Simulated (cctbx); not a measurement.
# Structure factors of TlBr: free atoms against the crystal

TlBr in the cubic space group Fm3̄m; a = 6.762 Å. Static structure factors of the conventional cell, from a density by PBE in GPAW (a 450 eV cutoff and 5 × 5 × 5 k-points), are set against those of free spherical atoms at the same places. The cell and the atoms were relaxed with PBE first. The right panel gives the relative changes of the structure factors for X-rays and for electrons, without the weakest reflections.

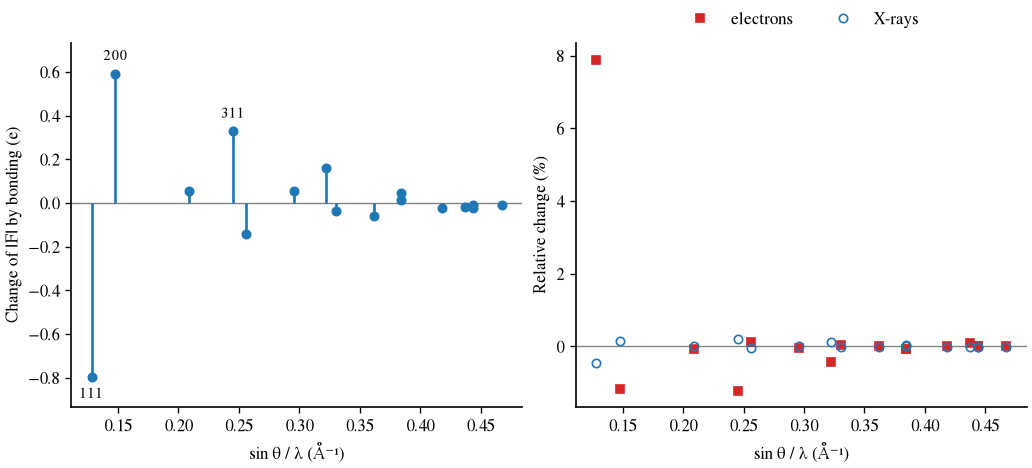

Among the reflections shown the largest change is on 111: |F| goes from 173.90 to 173.10 e, a change of −0.5 %. Past 0.30 Å⁻¹ no reflection shown changes by more than 0.16 e. Bonding rearranges the outer electrons, which are spread out and therefore scatter to small angles alone. Electrons feel the nuclei and the electrons together, and at low angles the two nearly cancel, so the same change of density weighs more: for electrons the structure factor of 111 changes by 7.9 %, for X-rays by −0.5 %.

| reflection | d (Å) | free atoms (e) | crystal (e) | change (e) |
| --- | --- | --- | --- | --- |
| 111 | 3.904 | 173.90 | 173.10 | −0.795 |
| 200 | 3.381 | 413.06 | 413.66 | 0.592 |
| 220 | 2.391 | 381.67 | 381.73 | 0.057 |
| 311 | 2.039 | 157.19 | 157.52 | 0.328 |
| 222 | 1.952 | 358.87 | 358.73 | −0.142 |
| 400 | 1.691 | 340.97 | 341.02 | 0.054 |
| 331 | 1.551 | 144.72 | 144.88 | 0.160 |
| 420 | 1.512 | 326.22 | 326.19 | −0.036 |

This is not the usual form of TlBr, which has the space group Pm3̄m.

Values given without a source come from calculations.

Wall times in the study that this comes from, which may hold more runs than are used here (TlBr), on shared hosts:

| program | run | level | atoms | k-mesh | cutoff | hardware | wall time |
| --- | --- | --- | --- | --- | --- | --- | --- |
| GPAW | SCF and density | PBE | 2 | 5×5×5 | 450 eV | 4 MPI ranks of Arm Neoverse V1 | 5.7 s |
| cctbx | structure factors | – | – | – | – | 1 thread of Arm Neoverse V1 | 0.34 s |

Each time is that of one step. Some steps read the files of earlier runs, which need not all be listed here.
